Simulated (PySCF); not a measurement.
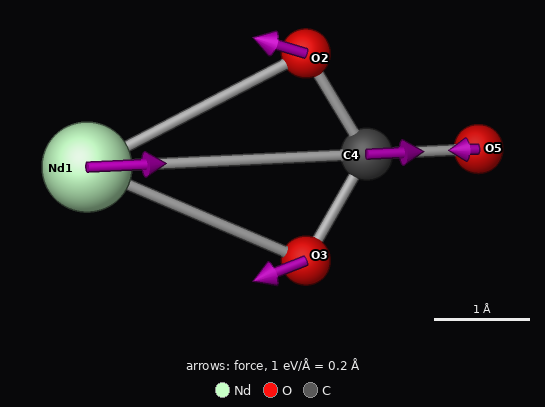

Starting geometry of NdCO₃ with the computed forces as purple arrows. The picture is a ball-and-stick view, seen from a free direction.

All numbers below come from RKS PBE0, Nd lcecp-0-SVP with ECP50, O def2-SVP, C def2-SVP; non-relativistic Hamiltonian with scalar-relativistic core potentials; density fitting in PySCF 2.14.0.

Input file:
```
mol = gto.M(atom='''
Nd     0.00000     0.00000    -0.92024
O      1.10000    -0.00000     1.52636
O     -1.10000     0.00000     1.52636
C      0.00000     0.00000     2.20636
O      0.00000     0.00000     3.45636''',
    basis={'Nd': 'lcecp-0-SVP', 'O': 'def2-SVP', 'C': 'def2-SVP'},
    ecp={'Nd': 'lcecp-0-SVP'},
    charge=0, spin=0)
mf = dft.RKS(mol, xc='PBE0')
mf.grids.atom_grid = (50, 194)  # f atoms: at least (60, 302), unpruned
mf = mf.density_fit()  # Nd AutoAux, O def2-universal-JKFIT, C def2-universal-JKFIT
mf.conv_tol = 1e-08; mf.max_cycle = 55
mf.kernel(dm0)
# quasi-Newton relaxation in Cartesian coordinates to a largest gradient under 0.00045 Eh/bohr, steps kept in the point group
```

Command:
```bash
OMP_NUM_THREADS=2 python run.py
```

Is this structure relaxed? If not, where do the atoms go?

Answer. It isn't relaxed: the largest force vector, on Nd1, is 4.49 eV/Å. The final displacements follow the starting forces only in part (cosine between the two patterns 0.79). The atom that moves furthest after the best rigid fit is Nd1 (0.38 Å). By element the largest moves are Nd 0.38 Å, O 0.13 Å, C 0.04 Å. Near-neighbour distances that change, for instance: Nd1–O2 2.683 → 2.233 Å, Nd1–C4 3.127 → 2.701 Å, O2–C4 1.293 → 1.347 Å, C4–O5 1.250 → 1.204 Å. Bond angles that change, for instance: O2–Nd1–O3 48.4° → 59.6°, O2–Nd1–C4 24.2° → 29.8°, O2–C4–O3 116.6° → 111.0°. Over 7 geometry steps the energy falls by 1.659 eV. The largest force component goes from 4.5 to 0.00087 eV/Å.

Time and hardware: the PySCF run behind this (5 atoms in its input) took 21 s (wall time) on 2 threads of Arm Neoverse V2. The host was shared with other jobs.
